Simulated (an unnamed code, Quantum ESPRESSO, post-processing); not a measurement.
# Gate doping of 1T-CdF2, 2 layers, AB stacking, part 4 of 8

Wanted: induced charge and band edges of 1T-CdF2, 2 layers, AB stacking beside a charged plate.

Quantum ESPRESSO 7.5; plane-wave DFT, PBE, GBRV ultrasoft pseudopotentials; geometry by the unnamed code with PAW datasets.

So far. Step 3 (SCF with pw.x: neutral sheet, no gate): The run needed 19 iterations to bring the estimated error under 1e-07 Ry. Step 6 (Bands along a path: neutral sheet, no gate): Along this path the valence top lies at M and the conduction bottom at Γ.

### Step 7. Ground state: charge 0.0128 e against a gate

gate = .true. adds a charged plate at zgate that balances tot_charge; a barrier (block_1 to block_2, block_height) keeps the electrons off it, and dipfield leaves the far side free of field. Negative tot_charge adds electrons. The total energies that the log prints beside a gate are not used here.

The input, g1.in:

```
&control
  prefix = 'g1'
  outdir = './out'
  pseudo_dir = './pseudo'
  calculation = 'scf'
  tprnfor = .true.
  tefield = .true.
  dipfield = .true.
  gate = .true.
/
&system
  ibrav = 0
  nat = 6
  ntyp = 2
  ecutwfc = 40
  ecutrho = 200
  occupations = 'smearing'
  smearing = 'fd'
  degauss = 0.004
  edir = 3
  emaxpos = 0.181542
  eopreg = 0.01
  eamp = 0.0
  zgate = 0.193542
  block = .true.
  block_1 = 0.126804
  block_2 = 0.260281
  block_height = 2.0
  tot_charge = 0.0128
  nbnd = 32
/
&electrons
  conv_thr = 1e-07
  mixing_beta = 0.4
  electron_maxstep = 120
  mixing_mode = 'local-TF'
  startingpot = 'file'
/
ATOMIC_SPECIES
  F   18.9984  f_pbe_v1.4.uspp.F.UPF
  Cd  112.4140  cd_pbe_v1.uspp.F.UPF
CELL_PARAMETERS angstrom
  3.63092335103487 0.00000000000000 -0.00000000000000
  -1.81546167551744 3.14447186119032 -0.00000000000000
  -0.00000000000000 -0.00000000000000 29.96761579060000
ATOMIC_POSITIONS crystal
  F   0.666666666667 0.333333333333 0.410132113970
  Cd  -0.000000000000 0.000000000000 0.441622511800
  F   0.333333333333 0.666666666667 0.471863489303
  F   0.000000000000 -0.000000000000 0.528136519489
  Cd  0.333333333333 0.666666666667 0.558377479098
  F   0.666666666667 0.333333333333 0.589867886341
K_POINTS automatic
  12 12 1 0 0 0
```

Launch:

```bash
$ cp -r out/g0.save out/g1.save
$ OMP_NUM_THREADS=1 mpirun -n 4 pw.x -nk 4 -in g1.in > g1.out
```

The program printed:

```text
[banner, memory and clock lines left out]
Program PWSCF v.7.5 starts
[citation notice left out]

[...]
Message from routine setup:
[...]
bravais-lattice index     =            0
     lattice parameter (alat)  =       6.8615  a.u.
     unit-cell volume          =    2308.9450 (a.u.)^3
     number of atoms/cell      =            6
     number of atomic types    =            2
     number of electrons       =        51.99
     number of Kohn-Sham states=           32
     kinetic-energy cutoff     =      40.0000  Ry
     charge density cutoff     =     200.0000  Ry
     scf convergence threshold =      1.0E-07
     mixing beta               =       0.4000
     number of iterations used =            8  local-TF  mixing
     Exchange-correlation= SLA  PW   PBE  PBE
                           (   1   4   3   4   0   0   0)

[...]
PseudoPot. # 1 for F  read from file:
     ./pseudo/f_pbe_v1.4.uspp.F.UPF
     Pseudo is Ultrasoft, Zval =  7.0
     Generated by new atomic code, or converted to UPF format
     Using radial grid of  799 points,  4 beta functions with:
                l(1) =   0
                l(2) =   0
                l(3) =   1
                l(4) =   1
     Q(r) pseudized with  8 coefficients,  rinner =    0.950   0.950   0.950

     PseudoPot. # 2 for Cd read from file:
     ./pseudo/cd_pbe_v1.uspp.F.UPF
     Pseudo is Ultrasoft + core correction, Zval = 12.0
     Generated by new atomic code, or converted to UPF format
     Using radial grid of  889 points,  6 beta functions with:
                l(1) =   0
                l(2) =   0
                l(3) =   1
                l(4) =   1
                l(5) =   2
                l(6) =   2
     Q(r) pseudized with  6 coefficients,  rinner =    1.000   1.000   1.000
                                                       1.000   1.000

     atomic species   valence    mass     pseudopotential
     F                 7.00    18.99840     F ( 1.00)
     Cd               12.00   112.41400     Cd( 1.00)

      6 Sym. Ops. (no inversion) found ( 6 have fractional translation)

                                    s                        frac. trans.

      isym =  1     identity

 cryst.   s( 1) = (     1          0          0      )
                  (     0          1          0      )
                  (     0          0          1      )

 cart.    s( 1) = (  1.0000000  0.0000000  0.0000000 )
                  (  0.0000000  1.0000000  0.0000000 )
                  (  0.0000000  0.0000000  1.0000000 )

      isym =  2     120 deg rotation - cryst. axis [0,0,1]

 cryst.   s( 2) = (     0          1          0      )
                  (    -1         -1          0      )
                  (     0          0          1      )

 cart.    s( 2) = ( -0.5000000 -0.8660254  0.0000000 )
                  (  0.8660254 -0.5000000  0.0000000 )
                  (  0.0000000  0.0000000  1.0000000 )

      isym =  3     120 deg rotation - cryst. axis [0,0,-1]

 cryst.   s( 3) = (    -1         -1          0      )
                  (     1          0          0      )
                  (     0          0          1      )

 cart.    s( 3) = ( -0.5000000  0.8660254  0.0000000 )
                  ( -0.8660254 -0.5000000  0.0000000 )
                  (  0.0000000  0.0000000  1.0000000 )

      isym =  4     inv. 180 deg rotation - cart. axis [1,0,0]

 cryst.   s( 4) = (    -1          0          0      )
                  (     1          1          0      )
                  (     0          0          1      )

 cart.    s( 4) = ( -1.0000000 -0.0000000  0.0000000 )
                  (  0.0000000  1.0000000  0.0000000 )
                  (  0.0000000  0.0000000  1.0000000 )

      isym =  5     inv. 180 deg rotation - cryst. axis [0,1,0]

 cryst.   s( 5) = (     1          1          0      )
                  (     0         -1          0      )
                  (     0          0          1      )

 cart.    s( 5) = (  0.5000000  0.8660254  0.0000000 )
                  (  0.8660254 -0.5000000  0.0000000 )
                  (  0.0000000  0.0000000  1.0000000 )

      isym =  6     inv. 180 deg rotation - cryst. axis [1,1,0]

 cryst.   s( 6) = (     0         -1          0      )
                  (    -1          0          0      )
                  (     0          0          1      )

 cart.    s( 6) = (  0.5000000 -0.8660254  0.0000000 )
                  ( -0.8660254 -0.5000000  0.0000000 )
                  (  0.0000000  0.0000000  1.0000000 )

[...]
number of k points=    19  Fermi-Dirac smearing, width (Ry)=  0.0040
[...]
Dense  grid:   110403 G-vectors     FFT dimensions: (  36,  36, 256)

     Smooth grid:    78871 G-vectors     FFT dimensions: (  27,  27, 240)

     Adding charged plate to compensate the charge of the system - add_gatefield
     see PRB 89, 245406 (2014), works only for 2D systems perpendicular to z
                                i.e. 3rd lattice vector is (0,0,c)

        prefactor of the potential in [Ha a.u.]:     0.001973
               position of the gate within cell:     0.19354
         ion-gate + gate-gate contribution to the total energy:     2.423662
                         gate-gate contribution:     0.000238

        Adding potential to prevent charge spilling into region of the gate
[...]
total energy              =    -422.27238869 Ry
     estimated scf accuracy    <       0.00000015 Ry

     iteration # 14     ecut=    40.00 Ry     beta= 0.40
[...]
[...]
------------------
[...]
negative rho (up, down):  4.253E-02 0.000E+00

[...]
Dipole                0.1593 Ry au,          0.4049 Debye
[...]
total energy              =    -422.27238867 Ry
     estimated scf accuracy    <       0.00000010 Ry

     iteration # 15     ecut=    40.00 Ry     beta= 0.40
[...]
[...]
------------------
[...]
negative rho (up, down):  4.259E-02 0.000E+00

[...]
Dipole                0.1609 Ry au,          0.4089 Debye
[...]
End of self-consistent calculation

          k = 0.0000 0.0000 0.0000 (  9751 PWs)   bands (ev):

   -26.3128 -25.9136 -25.4763 -25.3459 -11.2407 -11.2407 -11.1080 -11.1080
   -10.9815 -10.4110 -10.2068 -10.2068 -10.1284 -10.1284  -7.8128  -7.2181
    -7.1771  -7.1771  -6.8271  -6.8271  -6.8179  -6.3022  -5.8677  -5.8677
    -5.7643  -5.7643  -2.2681  -0.9923   1.8975   2.4545   2.7525   3.1609

     occupation numbers
     1.0000   1.0000   1.0000   1.0000   1.0000   1.0000   1.0000   1.0000
     1.0000   1.0000   1.0000   1.0000   1.0000   1.0000   1.0000   1.0000
     1.0000   1.0000   1.0000   1.0000   1.0000   1.0000   0.9990   0.9990
     0.9936   0.9936   0.0000   0.0000   0.0000   0.0000   0.0000   0.0000

          k = 0.0000 0.0962 0.0000 (  9762 PWs)   bands (ev):

   -26.2974 -25.9058 -25.4799 -25.3528 -11.2116 -11.1922 -11.0879 -11.0745
   -10.9357 -10.3955 -10.2314 -10.2178 -10.1464 -10.1348  -7.9774  -7.2163
    -7.2124  -7.1104  -7.0818  -6.8521  -6.6699  -6.2933  -5.9422  -5.8809
    -5.8326  -5.7725  -2.0519  -0.8476   2.0163   2.5613   2.8533   3.2612

     occupation numbers
     1.0000   1.0000   1.0000   1.0000   1.0000   1.0000   1.0000   1.0000
     1.0000   1.0000   1.0000   1.0000   1.0000   1.0000   1.0000   1.0000
     1.0000   1.0000   1.0000   1.0000   1.0000   1.0000   0.9998   0.9992
     0.9982   0.9945   0.0000   0.0000   0.0000   0.0000   0.0000   0.0000

[...]
the Fermi energy is    -5.4898 ev

!    total energy              =    -422.27238853 Ry
     estimated scf accuracy    <       0.00000008 Ry
     smearing contrib. (-TS)   =      -0.00031643 Ry
     internal energy E=F+TS    =    -422.27207209 Ry

     The total energy is F=E-TS. E is the sum of the following terms:
     one-electron contribution =   -4887.73317418 Ry
     hartree contribution      =    2467.73524370 Ry
     xc contribution           =    -116.38682898 Ry
     ewald contribution        =    2111.68888451 Ry
     electric field correction =       0.00014084 Ry
     gate field correction     =       2.42366201 Ry

     convergence has been achieved in  15 iterations

     negative rho (up, down):  4.259E-02 0.000E+00

     Forces acting on atoms (cartesian axes, Ry/au):

     atom    1 type  1   force =     0.00000000    0.00000000    0.00064997
     atom    2 type  2   force =     0.00000000    0.00000000   -0.00726521
     atom    3 type  1   force =     0.00000000    0.00000000    0.00181797
     atom    4 type  1   force =     0.00000000    0.00000000   -0.00000566
     atom    5 type  2   force =     0.00000000    0.00000000    0.00282738
     atom    6 type  1   force =     0.00000000    0.00000000    0.00197555
     The non-local contrib.  to forces
     atom    1 type  1   force =     0.00000000    0.00000000    0.59083695
     atom    2 type  2   force =     0.00000000    0.00000000   -0.01301434
     atom    3 type  1   force =    -0.00000000   -0.00000000   -0.33452220
     atom    4 type  1   force =     0.00000000    0.00000000    0.35046061
     atom    5 type  2   force =     0.00000000    0.00000000    0.01837034
     atom    6 type  1   force =     0.00000000    0.00000000   -0.56517665
     The ionic contribution  to forces
     atom    1 type  1   force =    -0.00000000    0.00000000  -67.72576878
     atom    2 type  2   force =    -0.00000000    0.00000000  -73.99652130
     atom    3 type  1   force =     0.00000000   -0.00000000  -17.92005107
     atom    4 type  1   force =    -0.00000000    0.00000000   17.92005519
     atom    5 type  2   force =     0.00000000   -0.00000000   73.99651461
     atom    6 type  1   force =    -0.00000000    0.00000000   67.72577135
     The local contribution  to forces
     atom    1 type  1   force =    -0.00000000    0.00000000   67.16361182
     atom    2 type  2   force =     0.00000000   -0.00000000   74.04549378
     atom    3 type  1   force =     0.00000000   -0.00000000   18.28103016
     atom    4 type  1   force =     0.00000000    0.00000000  -18.24930946
     atom    5 type  2   force =     0.00000000   -0.00000000  -73.97802164
     atom    6 type  1   force =    -0.00000000    0.00000000  -67.14140239
     The core correction contribution to forces
     atom    1 type  1   force =     0.00000000    0.00000000    0.00000000
     atom    2 type  2   force =     0.00000000    0.00000000    0.00170885
     atom    3 type  1   force =     0.00000000    0.00000000    0.00000000
     atom    4 type  1   force =     0.00000000    0.00000000    0.00000000
     atom    5 type  2   force =     0.00000000   -0.00000000   -0.00118546
     atom    6 type  1   force =     0.00000000    0.00000000    0.00000000
     The Hubbard contrib.    to forces
     atom    1 type  1   force =     0.00000000    0.00000000    0.00000000
     atom    2 type  2   force =     0.00000000    0.00000000    0.00000000
     atom    3 type  1   force =     0.00000000    0.00000000    0.00000000
     atom    4 type  1   force =     0.00000000    0.00000000    0.00000000
     atom    5 type  2   force =     0.00000000    0.00000000    0.00000000
     atom    6 type  1   force =     0.00000000    0.00000000    0.00000000
     The SCF correction term to forces
     atom    1 type  1   force =    -0.00000000    0.00000000   -0.00004960
     atom    2 type  2   force =     0.00000000    0.00000000    0.00000250
     atom    3 type  1   force =     0.00000000   -0.00000000   -0.00006801
     atom    4 type  1   force =    -0.00000000    0.00000000    0.00025088
     atom    5 type  2   force =     0.00000000    0.00000000    0.00102961
     atom    6 type  1   force =    -0.00000000    0.00000000    0.00083661

     Gate contribution to forces:
     atom    1 type  1   force =    -0.00000000   -0.00000000   -0.01565310
     atom    2 type  2   force =    -0.00000000   -0.00000000   -0.02385230
     atom    3 type  1   force =    -0.00000000   -0.00000000   -0.01224359
     atom    4 type  1   force =    -0.00000000   -0.00000000   -0.00913556
     atom    5 type  2   force =    -0.00000000   -0.00000000   -0.01279768
     atom    6 type  1   force =    -0.00000000   -0.00000000   -0.00572606

     Total force =     0.008271     Total SCF correction =     0.001353
     SCF correction compared to forces is large: reduce conv_thr to get better values

[...]
```

Numbers from this step:

| Property | Result |
| --- | --- |
| Fermi energy | -5.490 eV |

The run needed 15 iterations to bring the estimated error under 1e-07 Ry.

### Step 8. Density by pp.x

The input, g1.rho.in:

```
&inputpp
  prefix = 'g1'
  outdir = './out'
  filplot = 'g1.rho.dat'
  plot_num = 0
/
```

Launch:

```bash
$ OMP_NUM_THREADS=1 mpirun -n 4 pp.x -in g1.rho.in > g1.rho.out
```

This step gave:

* electrons by integration: 51.99 e

The density integrates to 51.987 electrons, as the 51.99 of the input ask.

### Step 9. Potential by pp.x

The potential should show the barrier, the kink at the plate, the step of the dipole correction and a flat far side.

The input, g1.pot.in:

```
&inputpp
  prefix = 'g1'
  outdir = './out'
  filplot = 'g1.pot.dat'
  plot_num = 11
/
```

Launch:

```bash
$ OMP_NUM_THREADS=1 mpirun -n 4 pp.x -in g1.pot.in > g1.pot.out
```

The program printed:

```text
[banner, memory and clock lines left out]
Program POST-PROC v.7.5 starts
[citation notice left out]

[...]
./out/g1.save/

[...]
negative rho (up, down):  4.259E-02 0.000E+00

     Adding external electric field

     Computed dipole along edir(3) :
        Dipole                0.1609 Ry au,          0.4089 Debye
        Dipole field          0.0009 Ry au,

        Potential amp.       -0.0982 Ry
        Total length         56.0643 bohr

     Calling punch_plot, plot_num =  11

     Adding external electric field

     Computed dipole along edir(3) :
        Dipole                0.1609 Ry au,          0.4089 Debye
        Dipole field          0.0009 Ry au,

        Potential amp.       -0.0982 Ry
        Total length         56.0643 bohr

     Writing data to file  g1.pot.dat
     Message from routine chdens:
     namelist plot not found or invalid, exiting
```

Electrostatic potential energy of an electron, with the sawtooth; zero at the Fermi level. The potential energy, planar mean by z:

```csv
z (Å),"potential energy, planar mean (eV)"
0.0,8.38
2.5,8.38
5.0,35.6
7.5,35.9
10.0,8.88
12.5,-3.17
15.0,6.80
17.5,-3.18
20.0,8.38
22.5,8.38
25.0,8.38
27.5,8.38
```

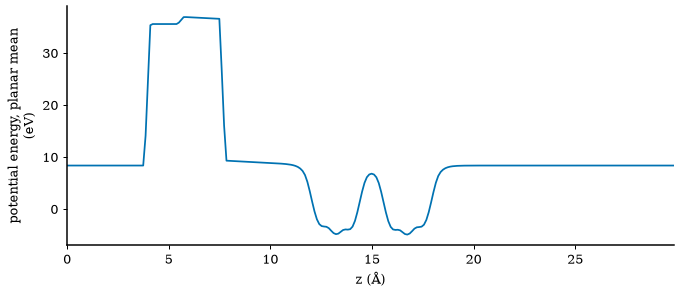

Potential energy, planar mean, plotted against z.

### Step 10. Induced charge

The planar mean oscillates, so the rows of the table below give means over windows of 2 Å about each position, cut where the curve ends. Its maxima inside the range that stand out by 2 % of the span (Å: e/Å³): 12.1: -3.8e-4, 13.1: -1.8e-5, 13.9: 1.3e-4, 14.7: 2.5e-5, 15.6: -3.6e-5, 16.5: 2.5e-6, 17.3: 1.0e-5. Its minima: 11.7: -6.2e-4, 12.4: -6.6e-4, 13.5: -1.2e-4, 14.3: -1.1e-4, 15.3: -5.6e-5, 15.9: -1.8e-4, 17.0: -1.8e-5, 17.7: -7.9e-5.

Planar mean against z; means over each step:

| z (Å) | planar mean (e/Å³) |
| --- | --- |
| 6 | -2.7e-9 |
| 8 | -2.7e-7 |
| 10 | -4.9e-5 |
| 12 | -4.2e-4 |
| 14 | -1.3e-5 |
| 16 | -5.6e-5 |
| 18 | -1.9e-5 |
| 20 | -3.5e-7 |
| 22 | -1.1e-9 |

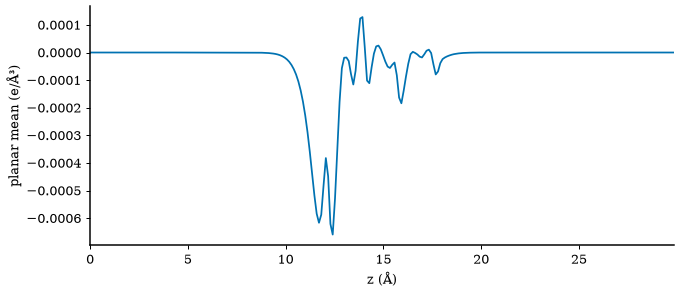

Planar mean against z.

Running integral, electrons below z against z:

| z (Å) | running integral, electrons below z (e/Å²) |
| --- | --- |
| 8 | -6.6e-8 |
| 10 | -9.2e-6 |
| 12 | -5.9e-4 |
| 14 | -9.5e-4 |
| 16 | -0.00106 |
| 18 | -0.00111 |
| 20 | -0.00112 |
| 22 | -0.00112 |
| 24 | -0.00112 |
| 26 | -0.00112 |
| 28 | -0.00112 |

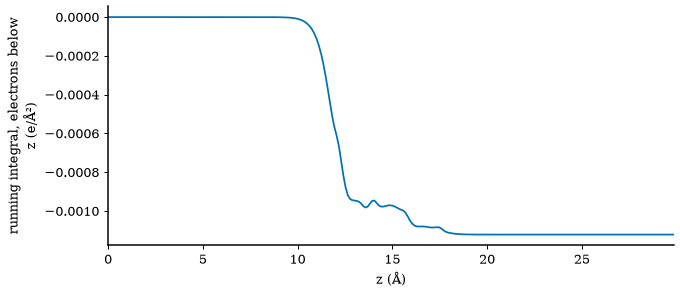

Running integral, electrons below z against z.

(Continued in part 5 of 8.)

[Logs are printed without paths, hosts, clocks, repeated set-up lines and the standing remarks that a program may print on its own settings, such as how far it seeks lower states.]

[Hosts, paths, dates, database ids (printed as entryN), source tags and the programs' standing remarks are cut or masked in the printed files.]

[Maps of the electrostatic potential energy from the unnamed code leave out the sawtooth potential of an applied field or a dipole correction, so their vacuum need not be flat; planar profiles and work functions include it.]
